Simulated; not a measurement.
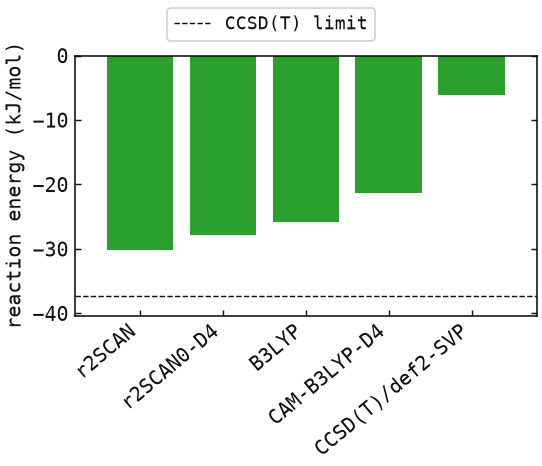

Electronic reaction energy of C₃H₉N (CC(C)N) + HI (I) → C₃H₇I (CC(C)I) + NH₃ (N) (SMILES in brackets) at several levels (functionals in def2-TZVPP unless a basis is named), isolated molecules at PBE0-D4 triple-zeta geometries, minima by their frequencies, no zero-point or thermal terms. The line is frozen-core CCSD(T) at the basis limit (MP2 extrapolated from triple and quadruple zeta, plus CCSD(T) less MP2 in a smaller set). No dispersion term is added to r2SCAN and B3LYP. The distance of CCSD(T)/def2-SVP to the limit includes basis error. Core potentials past Kr. The limit lies 7.6 kJ/mol from CCSD(T)/def2-TZVPP, so the line itself is uncertain by a part of that.

> What do zero-point energy and temperature add?

Zero-point change 5.1 kJ/mol; at 298.15 K and 1 bar the CCSD(T) limit plus thermal terms gives an enthalpy of reaction of −31.0 and a free energy of −33.6 kJ/mol (harmonic PBE0-D4 modes, ideal gas).

> Give the values.

| level | kJ/mol | less CCSD(T) limit |
| --- | --- | --- |
| r2SCAN | −30.2 | 7.2 |
| r2SCAN0-D4 | −27.8 | 9.5 |
| B3LYP | −25.8 | 11.5 |
| CAM-B3LYP-D4 | −21.4 | 16.0 |
| CCSD(T)/def2-SVP | −6.1 | 31.3 |
| CCSD(T) limit | −37.4 | 0.0 |

Caveats: outer-core shells are correlated without core-valence functions, which makes the correlated values less sure; spin-orbit coupling is left out, and with I it can shift these values.
